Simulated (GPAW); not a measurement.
# Work function of OH/Ir(110) at several levels, part 2 of 2

Aim: the work function of both faces of OH/Ir(110), and its spread over functionals and bases.

GPAW 26.7.0; GPAW, PAW setups; slab in vacuum, relaxation (the session's first sound run).

So far, upper work function (eV): step 2 (relaxation, PBE, GPAW) 2.94; step 3 (the slab's potential, PBE, GPAW) 2.94; step 4 (OptPBE vdW: xc = "optPBE-vdW", GPAW, PAW setups, GPAW) 3.25.

**5. Self-consistent run: xc = "LDA"**

The same geometry under LDA, to see how far the functional moves the levels against the vacuum.

Input file run.py:

```python
import json
import numpy as np
from ase import Atoms
from gpaw import GPAW, PW

slab = Atoms(
    ['Ir', 'Ir', 'Ir', 'Ir', 'Ir', 'O', 'H'],
    positions=[
        [0.00000, 0.00000, 9.00000],
        [1.92000, 1.35765, 10.35765],
        [0.00000, 0.00000, 11.71529],
        [1.92000, 1.35765, 13.10835],
        [-0.00000, -0.00000, 14.41987],
        [1.92000, 0.00000, 15.66071],
        [1.92000, -0.00000, 16.63834]],
    cell=[[3.84, 0.0, 0.0], [0.0, 2.71529, 0.0], [0.0, 0.0, 25.18421]],
    pbc=[True, True, False])

slab.calc = GPAW(mode=PW(500), xc='LDA', kpts={'size': (8, 12, 1), 'gamma': True},
                 occupations={'name': 'fermi-dirac', 'width': 0.1}, nbands='160%',
                 convergence={'density': 1e-05}, maxiter=200,
                 poissonsolver={'dipolelayer': 'xy'},
                 symmetry={'tolerance': 1e-3}, txt='slab.txt')
result = {}
energy = slab.get_potential_energy()
fermi = slab.calc.get_fermi_level()
v = slab.calc.get_electrostatic_potential().mean((0, 1)) - fermi
n = slab.calc.get_pseudo_density().mean((0, 1))
L = slab.cell[2, 2]
z = np.arange(len(v)) * L / len(v)
low, high = slab.positions[:, 2].min(), slab.positions[:, 2].max()
below, above = np.interp([low - 6.8, high + 6.8], z, v)
slopes = [np.interp(x, z, np.gradient(v, z)) for x in (low - 6.8, high + 6.8)]
eps = np.array([[slab.calc.get_eigenvalues(k, s) for k in range(len(slab.calc.get_ibz_k_points()))]
                for s in range(slab.calc.get_number_of_spins())]) - fermi
top, bottom = eps[eps < 0].max(), eps[eps > 0].min()
dipole = slab.get_dipole_moment()[2]
print(f'energy {energy:.4f} eV, Fermi level {fermi:.4f} eV, dipole {dipole:.5f} e A')
print(f'potential 6.8 A off the faces, from the Fermi level: lower {below:.4f} eV, upper {above:.4f} eV')
print(f'slope of the potential there: lower {slopes[0]:.5f}, upper {slopes[1]:.5f} eV/A')
print(f'nearest levels on the mesh: {top:.4f} and {bottom:.4f} eV')
print('magnetic moment', round(slab.get_magnetic_moment(), 3))
result.update(energy=energy, fermi=fermi, dipole=dipole, below=below, above=above, slopes=slopes, edges=[top, bottom],
              z=z.tolist(), v=v.tolist(), n=n.tolist(), positions=slab.positions.tolist(),
              forces=slab.get_forces(apply_constraint=False).tolist(), moments=slab.get_magnetic_moments().tolist())
json.dump(result, open('result.json', 'w'))
```

On the command line:

```
> OMP_NUM_THREADS=1 OPENBLAS_NUM_THREADS=1 python run.py
```

The program printed:

```text
energy -60.4867 eV, Fermi level 1.0910 eV, dipole 0.12457 e A
potential 6.8 A off the faces, from the Fermi level: lower 5.3178 eV, upper 3.1477 eV
slope of the potential there: lower -0.00060, upper -0.00031 eV/A
nearest levels on the mesh: -0.0022 and 0.0026 eV
magnetic moment 0.0
```

The job ended after 7 min (1 thread of Arm Neoverse V2, shared host; peak memory 0.52 GiB).

This step gave:

```yaml
dipole_along_the_normal: 0.1246 e·Å
levels_nearest_the_fermi_level_on_the_mesh: -0.002231, 0.002598 eV from the Fermi level
upper_work_function: 3.148 eV
lower_work_function: 5.318 eV
```

The electrostatic potential energy of an electron (without an applied field's), less the Fermi level, planar mean oscillates, so the rows of the table below give means over windows of 1.4 Å about each position, cut where the curve ends. Its maxima inside the range that stand out by 2 % of the span (Å: eV): 0.6: 5.32, 9.7: -9.87, 11.0: -10.5, 12.4: -9.72, 13.8: -11.2, 15.3: -2.88, 16.3: 2.49. Its minima: 9.0: -17.3, 10.4: -18.6, 11.8: -18.5, 13.2: -18.7, 14.4: -17.9, 15.7: -5.74, 16.7: 1.52.

Table of electrostatic potential energy of an electron (without an applied field's), less the Fermi level, planar mean by z; means over each step:

```csv
z (Å),"electrostatic potential energy of an electron (without an applied field's), less the Fermi level, planar mean (eV)"
0.70,5.17
2.10,5.32
3.50,5.32
4.90,5.31
6.30,5.26
7.70,2.77
9.10,-12.5
10.50,-14.3
11.90,-14.1
13.30,-14.6
14.70,-11.2
16.10,-0.661
17.50,2.83
18.90,3.14
20.30,3.15
21.70,3.15
23.10,3.15
24.50,3.24
```

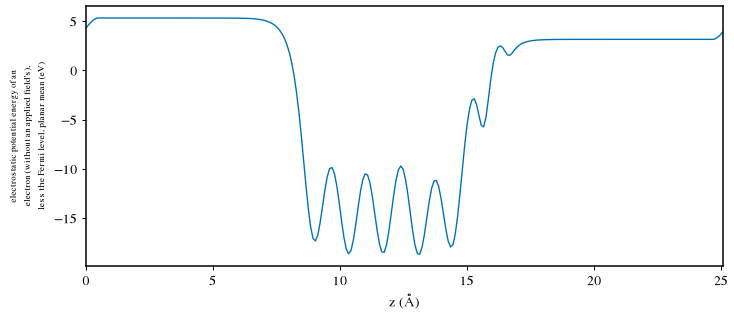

Electrostatic potential energy of an electron (without an applied field's), less the Fermi level, planar mean, plotted against z.

The upper face's work function is 3.148 eV, against 2.938 eV in the first plane-wave PBE run at this geometry.

**6. Self-consistent run: xc = "vdW-DF2"**

The same geometry under vdW-DF2, to see how far the functional moves the levels against the vacuum (the van der Waals functionals take revPBE setups).

Edit run.py of step 5 so:

```diff
@@ -18,3 +18,3 @@
 
-slab.calc = GPAW(mode=PW(500), xc='LDA', kpts={'size': (8, 12, 1), 'gamma': True},
+slab.calc = GPAW(mode=PW(500), xc='vdW-DF2', kpts={'size': (8, 12, 1), 'gamma': True},
                  occupations={'name': 'fermi-dirac', 'width': 0.1}, nbands='160%',
```

The program printed:

```text
energy -840.6160 eV, Fermi level 1.1536 eV, dipole 0.10387 e A
potential 6.8 A off the faces, from the Fermi level: lower 5.3230 eV, upper 3.5122 eV
slope of the potential there: lower -0.00063, upper -0.00026 eV/A
nearest levels on the mesh: -0.0077 and 0.0061 eV
magnetic moment 0.0
```

Wall time 8.2 min (1 thread); peak memory 0.72 GiB.

This step gave:

| Quantity | Value |
| --- | --- |
| dipole along the normal | 0.1039 e·Å |
| levels nearest the Fermi level on the mesh | -0.007686, 0.006132 eV from the Fermi level |
| upper work function | 3.512 eV |
| lower work function | 5.323 eV |

The electrostatic potential energy of an electron (without an applied field's), less the Fermi level, planar mean oscillates, so the rows of the table below give means over windows of 1.4 Å about each position, cut where the curve ends. Its maxima inside the range that stand out by 2 % of the span (Å: eV): 0.6: 5.32, 9.7: -10.5, 11.0: -11.2, 12.4: -10.4, 13.8: -11.8, 15.3: -3.22, 16.3: 2.50. Its minima: 9.0: -17.9, 10.4: -19.3, 11.8: -19.1, 13.2: -19.3, 14.4: -18.5, 15.7: -5.88, 16.7: 1.68.

Electrostatic potential energy of an electron (without an applied field's), less the Fermi level, planar mean against z; means over each step:

```csv
z (Å),"electrostatic potential energy of an electron (without an applied field's), less the Fermi level, planar mean (eV)"
0.70,5.20
2.10,5.32
3.50,5.32
4.90,5.32
6.30,5.23
7.70,2.53
9.10,-13.1
10.50,-15.0
11.90,-14.7
13.30,-15.3
14.70,-11.7
16.10,-0.697
17.50,3.13
18.90,3.50
20.30,3.51
21.70,3.51
23.10,3.51
24.50,3.59
```

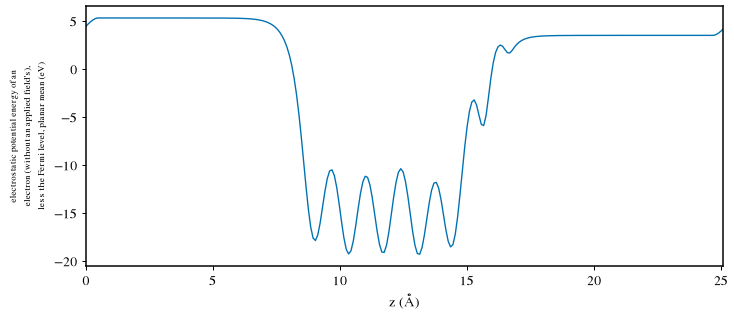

Electrostatic potential energy of an electron (without an applied field's), less the Fermi level, planar mean, plotted against z.

The upper face's work function is 3.512 eV, against 2.938 eV in the first plane-wave PBE run at this geometry.

**7. Self-consistent run: xc = "revPBE"**

The same geometry under revPBE, to see how far the functional moves the levels against the vacuum.

Edit run.py of step 6 so:

```diff
@@ -18,3 +18,3 @@
 
-slab.calc = GPAW(mode=PW(500), xc='vdW-DF2', kpts={'size': (8, 12, 1), 'gamma': True},
+slab.calc = GPAW(mode=PW(500), xc='revPBE', kpts={'size': (8, 12, 1), 'gamma': True},
                  occupations={'name': 'fermi-dirac', 'width': 0.1}, nbands='160%',
```

The program printed:

```text
energy -50.2677 eV, Fermi level 1.4895 eV, dipole 0.11410 e A
potential 6.8 A off the faces, from the Fermi level: lower 4.8247 eV, upper 2.8363 eV
slope of the potential there: lower -0.00059, upper -0.00030 eV/A
nearest levels on the mesh: -0.0043 and 0.0006 eV
magnetic moment 0.0
```

It took 6.7 min on 1 thread; peak memory 0.52 GiB.

This step gave:

```yaml
dipole_along_the_normal: 0.1141 e·Å
levels_nearest_the_fermi_level_on_the_mesh: -0.004273, 6.39e-4 eV from the Fermi level
upper_work_function: 2.836 eV
lower_work_function: 4.825 eV
```

The upper face's work function is 2.836 eV, against 2.938 eV in the first plane-wave PBE run at this geometry.

**8. Self-consistent run: xc = "RPBE"**

The same geometry under RPBE, to see how far the functional moves the levels against the vacuum.

Edit run.py of step 7 so:

```diff
@@ -18,3 +18,3 @@
 
-slab.calc = GPAW(mode=PW(500), xc='revPBE', kpts={'size': (8, 12, 1), 'gamma': True},
+slab.calc = GPAW(mode=PW(500), xc='RPBE', kpts={'size': (8, 12, 1), 'gamma': True},
                  occupations={'name': 'fermi-dirac', 'width': 0.1}, nbands='160%',
```

The program printed:

```text
energy -49.7019 eV, Fermi level 1.4963 eV, dipole 0.11178 e A
potential 6.8 A off the faces, from the Fermi level: lower 4.8070 eV, upper 2.8589 eV
slope of the potential there: lower -0.00059, upper -0.00030 eV/A
nearest levels on the mesh: -0.0044 and 0.0012 eV
magnetic moment 0.0
```

Elapsed: 6.9 min, on 1 thread; peak memory 0.52 GiB.

Numbers from this step:

| Quantity | Value |
| --- | --- |
| dipole along the normal | 0.1118 e·Å |
| levels nearest the Fermi level on the mesh | -0.004379, 0.001177 eV from the Fermi level |
| upper work function | 2.859 eV |
| lower work function | 4.807 eV |

The electrostatic potential energy of an electron (without an applied field's), less the Fermi level, planar mean oscillates, so the rows of the table below give means over windows of 1.4 Å about each position, cut where the curve ends. Its maxima inside the range that stand out by 2 % of the span (Å: eV): 0.6: 4.81, 9.7: -10.3, 11.0: -11.0, 12.4: -10.2, 13.8: -11.6, 15.3: -3.32, 16.3: 2.10. Its minima: 9.0: -17.7, 10.4: -19.0, 11.8: -18.9, 13.2: -19.1, 14.4: -18.4, 15.7: -6.15, 16.7: 1.18.

Electrostatic potential energy of an electron (without an applied field's), less the Fermi level, planar mean against z; means over each step:

```csv
z (Å),"electrostatic potential energy of an electron (without an applied field's), less the Fermi level, planar mean (eV)"
0.70,4.68
2.10,4.81
3.50,4.81
4.90,4.80
6.30,4.74
7.70,2.28
9.10,-12.9
10.50,-14.7
11.90,-14.5
13.30,-15.1
14.70,-11.6
16.10,-1.05
17.50,2.52
18.90,2.85
20.30,2.86
21.70,2.86
23.10,2.86
24.50,2.94
```

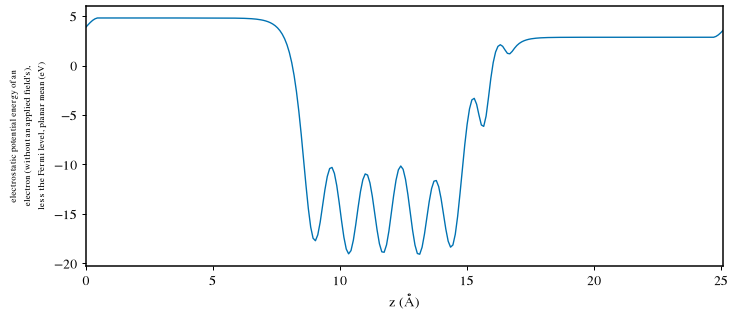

Electrostatic potential energy of an electron (without an applied field's), less the Fermi level, planar mean against z.

The upper face's work function is 2.859 eV, against 2.938 eV in the first plane-wave PBE run at this geometry.

**9. Real-space grid: mode = "fd"**

A real-space grid is a second complete basis, so it checks the plane-wave result.

Edit run.py of step 8 so:

```diff
@@ -3,3 +3,3 @@
 from ase import Atoms
-from gpaw import GPAW, PW
+from gpaw import GPAW
 
@@ -18,3 +18,3 @@
 
-slab.calc = GPAW(mode=PW(500), xc='RPBE', kpts={'size': (8, 12, 1), 'gamma': True},
+slab.calc = GPAW(mode='fd', h=0.18, xc='PBE', kpts={'size': (8, 12, 1), 'gamma': True},
                  occupations={'name': 'fermi-dirac', 'width': 0.1}, nbands='160%',
```

The program printed:

```text
energy -53.6539 eV, Fermi level -3.9437 eV, dipole 0.11688 e A
potential 6.8 A off the faces, from the Fermi level: lower 4.9580 eV, upper 2.9295 eV
slope of the potential there: lower -0.00000, upper -0.00000 eV/A
nearest levels on the mesh: -0.0007 and 0.0144 eV
magnetic moment 0.0
```

It took 30 min on 1 thread; peak memory 2.3 GiB.

This step gave:

```yaml
dipole_along_the_normal: 0.1169 e·Å
levels_nearest_the_fermi_level_on_the_mesh: -6.52e-4, 0.01442 eV from the Fermi level
upper_work_function: 2.930 eV
lower_work_function: 4.958 eV
```

The upper face's work function is 2.930 eV, against 2.938 eV in the first plane-wave PBE run at this geometry.

**10. Atomic orbitals: mode = "lcao"**

Atom-centred orbitals end a few angstrom from the surface, which tests how much the density's tail matters.

Edit run.py of step 9 so:

```diff
@@ -18,4 +18,4 @@
 
-slab.calc = GPAW(mode='fd', h=0.18, xc='PBE', kpts={'size': (8, 12, 1), 'gamma': True},
-                 occupations={'name': 'fermi-dirac', 'width': 0.1}, nbands='160%',
+slab.calc = GPAW(mode='lcao', basis='dzp', h=0.18, xc='PBE', kpts={'size': (8, 12, 1), 'gamma': True},
+                 occupations={'name': 'fermi-dirac', 'width': 0.1}, nbands='120%',
                  convergence={'density': 1e-05}, maxiter=200,
```

The program printed:

```text
energy -51.0415 eV, Fermi level -3.9732 eV, dipole 0.11686 e A
potential 6.8 A off the faces, from the Fermi level: lower 4.9873 eV, upper 2.9591 eV
slope of the potential there: lower -0.00000, upper -0.00000 eV/A
nearest levels on the mesh: -0.0039 and 0.0070 eV
magnetic moment 0.0
```

Elapsed: 21 min, on 1 thread; peak memory 0.5 GiB.

This step gave:

```yaml
levels_nearest_the_fermi_level_on_the_mesh: -0.003876, 0.007016 eV from the Fermi level
upper_work_function: 2.959 eV
lower_work_function: 4.987 eV
```

The electrostatic potential energy of an electron (without an applied field's), less the Fermi level, planar mean oscillates, so the rows of the table below give means over windows of 1.44 Å about each position, cut where the curve ends. Its maxima inside the range that stand out by 2 % of the span (Å: eV): 3.4: 4.99, 9.6: -10.4, 11.1: -10.9, 12.4: -10.1, 13.8: -11.6, 15.3: -3.12, 16.3: 2.25. Its minima: 9.0: -17.6, 10.3: -19.1, 11.7: -18.9, 13.1: -19.2, 14.4: -18.3, 15.7: -6.00, 16.6: 1.31.

Table of electrostatic potential energy of an electron (without an applied field's), less the Fermi level, planar mean by z; means over each step:

```csv
z (Å),"electrostatic potential energy of an electron (without an applied field's), less the Fermi level, planar mean (eV)"
0.72,4.96
2.16,4.99
3.60,4.99
5.04,4.98
6.48,4.89
7.92,0.462
9.36,-13.8
10.80,-15.0
12.24,-14.6
13.68,-15.5
15.12,-8.16
16.56,1.44
18.00,2.90
19.44,2.96
20.88,2.96
22.32,2.96
23.76,2.96
```

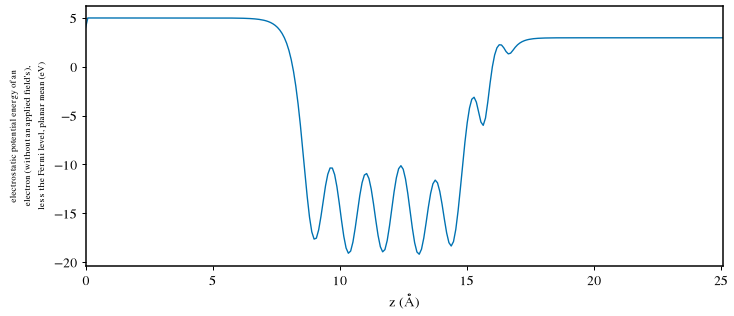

Electrostatic potential energy of an electron (without an applied field's), less the Fermi level, planar mean, plotted against z.

The upper face's work function is 2.959 eV, against 2.938 eV in the first plane-wave PBE run at this geometry.

**11. The ladder**

Times are for 1 thread of Arm Neoverse V2, shared host. The runs compared:

```csv
no.,run,upper work function (eV),lower work function (eV),time,memory (GiB)
1,pw,2.938,4.961,6.9 min,0.52
2,optPBE vdW,3.247,5.158,7 min,0.72
3,LDA,3.148,5.318,7 min,0.52
4,vdW DF2,3.512,5.323,8.2 min,0.72
5,revPBE,2.836,4.825,6.7 min,0.52
6,RPBE,2.859,4.807,6.9 min,0.52
7,fd,2.930,4.958,30 min,2.3
8,lcao,2.959,4.987,21 min,0.5
```

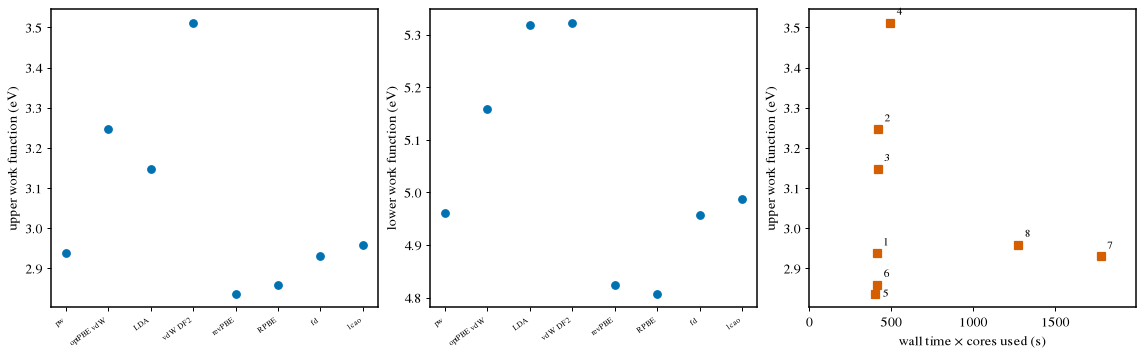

The series as plots; the last panel sets the first result against cost, with the runs numbered as in the table.

**12. Side by side**

Results and costs are gathered.

This step: comparison of work functions, dipole and cost (GPAW 26.7.0).

Ladder, by row:

```csv
step,code,"work function, upper (eV)","work function, lower (eV)",dipole (e Å),wall time (s),peak memory (GiB),threads
pw,GPAW,2.938,4.961,0.1161,415.9,0.52,1
optPBE-vdW,GPAW,3.247,5.158,0.1096,421.5,0.72,1
LDA,GPAW,3.148,5.318,0.1246,419.7,0.52,1
vdW-DF2,GPAW,3.512,5.323,0.1039,491.9,0.72,1
revPBE,GPAW,2.836,4.825,0.1141,404.6,0.52,1
RPBE,GPAW,2.859,4.807,0.1118,414.1,0.52,1
fd,GPAW,2.929,4.958,0.1169,1780,2.28,1
lcao,GPAW,2.959,4.987,0.1169,1276,0.5,1
```

**13. A changed run**

One more run, with changed settings.

This step: GPAW, PAW setups; slab in vacuum (GPAW 26.7.0).

Edit run.py of step 10 so:

```diff
@@ -3,3 +3,3 @@
 from ase import Atoms
-from gpaw import GPAW
+from gpaw import GPAW, PW
 
@@ -18,5 +18,5 @@
 
-slab.calc = GPAW(mode='lcao', basis='dzp', h=0.18, xc='PBE', kpts={'size': (8, 12, 1), 'gamma': True},
-                 occupations={'name': 'fermi-dirac', 'width': 0.1}, nbands='120%',
-                 convergence={'density': 1e-05}, maxiter=200,
+slab.calc = GPAW(mode=PW(500), xc='PBE', kpts={'size': (8, 12, 1), 'gamma': True},
+                 occupations={'name': 'fermi-dirac', 'width': 0.1}, nbands='80%',
+                 convergence={'density': 1e-05}, maxiter=75,
                  poissonsolver={'dipolelayer': 'xy'},
```

The program printed:

```text
ValueError: Too few bands!  Electrons: 82.0, bands: 80%
```

Elapsed: 0.74 s, on 1 thread; peak memory 0.1 GiB.

The program refused the input before any cycle.

The program's message: “ValueError: Too few bands! Electrons: 82.0, bands: 80%”

The change that led to it: nbands = "80 % of the filled bands".

**14. What came out**

- work function, upper and lower face: 2.938 and 4.961 eV
- dipole along the normal: 0.116 e Å

In words: With plane waves and PBE the work function is 2.94 eV on the upper face and 4.96 eV on the lower. The two faces differ by 2.0 eV, the step that the slab's dipole makes (e p/(ε0 A) gives 2.0 eV), so the dipole layer is needed. Over the sound runs of the table the upper face's work function spans 2.836 (revPBE) to 3.512 eV (vdW-DF2). The cell of 10.4 Å² holds one OH, started on one chosen site; other sites and coverages weren't tried. The in-plane lattice was kept as typed, which isn't the functional's own and leaves some strain; spin-orbit coupling and temperature are left out.

[Logs are printed without paths, hosts, clocks, repeated set-up lines and the standing remarks that a program may print on its own settings, such as how far it seeks lower states.]

[Hosts, paths, dates, database ids (printed as entryN), source tags and the programs' standing remarks are cut or masked in the printed files.]
